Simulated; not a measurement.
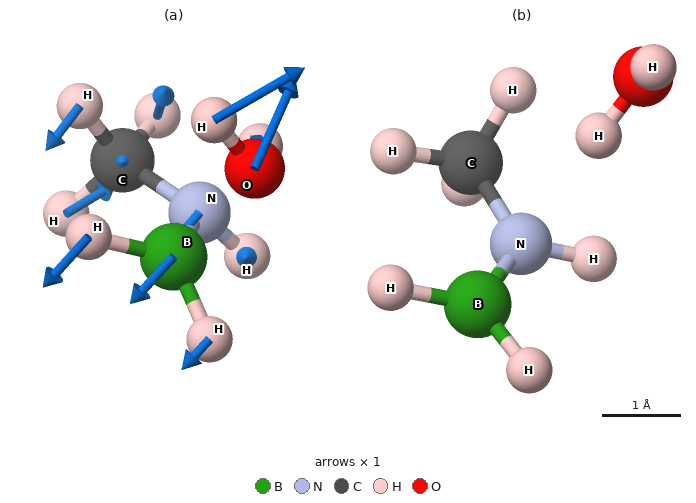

The structure of CH8BNO (started from a transition state, displaced along its imaginary mode) before (left) and after (right) a relaxation, at one scale. The blue arrows give the displacements, at their true length.

The picture is a ball-and-stick view, seen from a free direction.

Theory: RKS PBE0-D4/def2-TZVP. (force threshold 0.005 eV/Å; at most 200 steps)

Q: Describe what moved and what it gained.

A: The atom that moves furthest after the best rigid fit is the O atom (1.41 Å). Largest moves by element: O 1.41 Å, H 1.37 Å, B 0.87 Å, N 0.54 Å, C 0.14 Å. Near-neighbour distances that change, for instance: B–O 1.753 → 3.685 Å, H–O 0.857 → 0.964 Å, B–N 1.482 → 1.386 Å, B–H 1.215 → 1.198 Å. Among the angles between lasting bonds that change: B–N–C 120.7° → 127.0°, H–B–H 116.6° → 122.5°, B–N–H 115.1° → 119.3°. Over 50 accepted moves (63 points after the start) the energy falls by 23.7 kcal/mol. The largest force component goes from 8.3 to 0.0045 eV/Å. The line search rejected the trial steps at points 2, 8, 13, 15, 21, 27, 31, 40 and more of the run, counted from 0. The forces were under the threshold at step 50 (counted from 0), but the run went on from there.

Time and hardware: the PBE0-D4/def2-TZVP run behind this (12 atoms in its input) took 4.2 min (wall time) on 4 threads of Intel Xeon at 2.5 GHz. The command was `dft run in.yaml --threads 4 --pin off --events-out ev --progress --plain --max-ram 9574MiB`. The host was shared with other jobs. The program was a development build.
